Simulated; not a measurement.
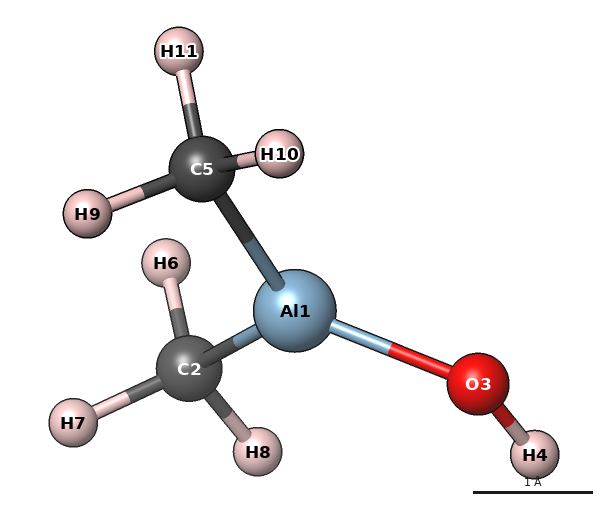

Atoms carry their numbers in the input. The geometry was computed by an optimisation with PBE0-D4/def2-TZVP.

Give the bond lengths.

```tsv
bond	length (Å)
Al1–C2	1.953
Al1–O3	1.705
Al1–C5	1.945
C2–H6	1.095
C2–H7	1.095
C2–H8	1.093
O3–H4	0.956
C5–H9	1.095
C5–H10	1.092
C5–H11	1.095
```

The PBE0-D4/def2-TZVP run behind this (11 atoms in its input) took 26 s of wall time on 4 threads (processor not recorded). The program was a development build.
